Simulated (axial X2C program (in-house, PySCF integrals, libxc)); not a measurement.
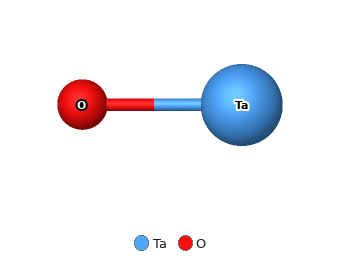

The molecule at the reference distance of 1.679 Å.

## Run report: TaO, relativistic diatomic calculation

- system: TaO, single determinant with Ω = 3/2.
- method: PBE0, two-component X2C with atomic mean-field Coulomb and Gaunt terms, Ta dyall-cv3z, O dyall-av3z (cores contracted) (axial X2C program (in-house, PySCF integrals, libxc))

What the run reported:

- outcome: not converged in a step after the SCF shown
- hardware: 1 thread of Arm Neoverse V1, 24 GiB of memory available, shared host
- wall time: 17 s
- peak memory: 0.77 GiB

Diagnosis:

The SCF whose log is shown converged, but a later step did not. The run therefore gave no full result.

Input:
```
{"zs": [73, 8], "q": 0, "bas": ["dyall-cv3z", "dyall-av3z"], "levels": ["PBE0", "HF", "B97-3"], "cc": true, "r0": 1.83, "thr": -1.0, "nmax": 90, "npts": 10, "nst": 2, "ntry": 6}
```

The line is the task of a batch: nuclear charges, charge, bases, the levels to run, a first guess of the distance and further settings. This report covers PBE0 with spin-orbit coupling. The log is that of the reference distance 1.679 Å, started from orbitals converged before.

The run was one of a batch that the task file lists, launched with:
```bash
python <driver script> task.json out
```

Output:
```
two-component X2C + atomic mean field  PBE0
basis functions 239  fitting functions 1188  grid points 5076
iter        total energy     max residual
   1     -15678.800611923     7.67e-05
   2     -15678.800611925     2.45e-05
   3     -15678.800611928     2.21e-05
   4     -15678.800611929     1.78e-05
converged
one-electron -21867.27396989  Coulomb 6346.73861934  exact exchange -80.88759940  xc functional -248.08780111  nuclear repulsion 184.06163858  atomic mean-field constant -13.35149946
```

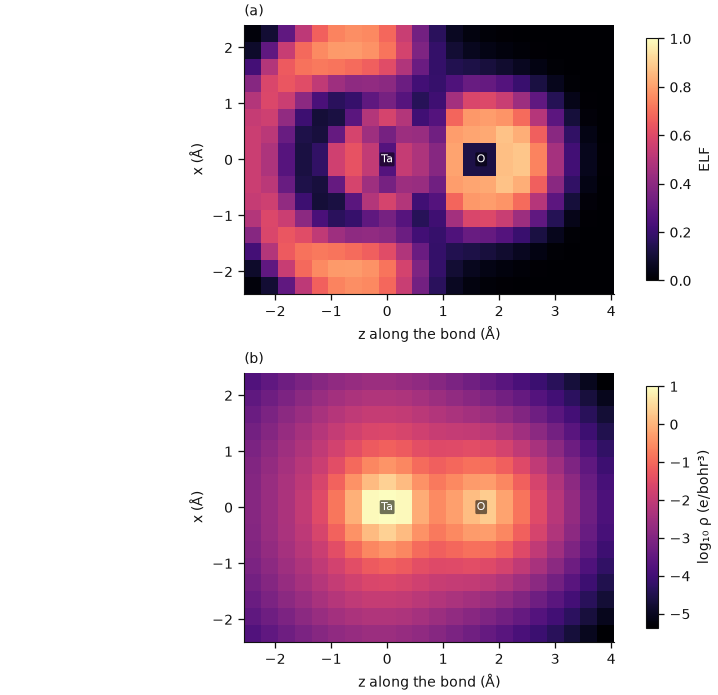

(a) electron localisation function; (b) electron density on a logarithmic scale, in a plane that holds the axis, at 1.68 Å, on points 0.3 Å apart (one half computed, the other mirrored); the structure near the nuclei is finer than these points.

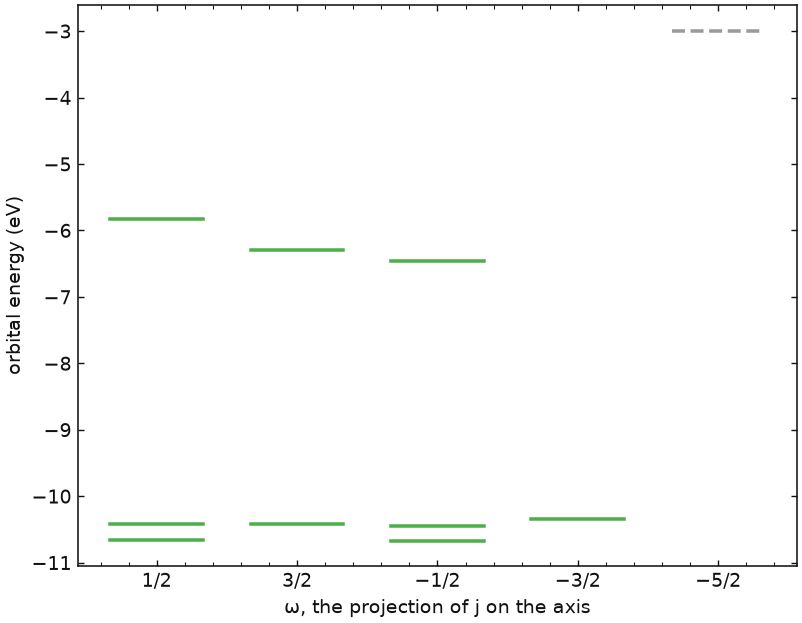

Orbital energies near the frontier at 1.68 Å, filled (solid) and empty (dashed). The highest filled spinor (1/2; 63 % Ta s, 11 % Ta d) lies at −5.82 eV, the lowest empty one (−5/2; 97 % Ta d) at −2.99 eV.
